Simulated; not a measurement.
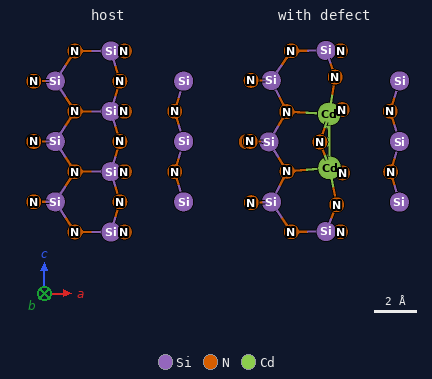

Left: perfect Si₃N₄. Right: the same region with a pair of point defects, after relaxing the atoms in a supercell of 42 sites. Style: ball-and-stick. Shown: the atoms within 5.0 Å of one point, in a slice 3.4 Å thick across the line of sight, along the b axis.

Theory: DFT, PBEsol, PAW, plane waves. Settings: plane-wave cutoff 420 eV; k-point mesh 1 × 1 × 1; mesh shifted by (0.25, 0.25, 0.25); collinear spin. Fermi-Dirac smearing of 0.01 eV. The axes drawn are those of the host's conventional cell.

Question: What kind of defect was made?

Answer: Two silicon atoms are replaced by cadmium, the two sites 2.9 Å apart.

The charge state of the cell is 0.

Question: How does the lattice respond?

Answer: One site: in the host the Si atom has 4 N at 1.73 to 1.75 Å; the Cd atom ends with 4 N at 2.01 to 2.13 Å. The other site: in the host the Si atom has 4 N at 1.73 to 1.75 Å; the Cd atom ends with 4 N at 2.00 to 2.13 Å. Of the host's atoms, a nitrogen atom moves furthest from its site, by 1.13 Å. The Cd atom itself moves 0.23 Å from where it was put. The Cd atom itself moves 0.25 Å from where it was put. The cell ends without a net magnetic moment.

Limits of the set-up: the periodic images lie only 7.6 Å apart, so the values are limited by the cell's size.

Timing: the PBEsol relaxation behind this (42 atoms in its input) took 2.3 min of wall time on 7 threads of Arm Neoverse V2. The command was `dft run in.yaml --threads 7 --pin off --max-ram 13300MiB --runs-dir r --events-out ev --progress --plain`. The machine was shared, so the time is rough. The program was a development build.
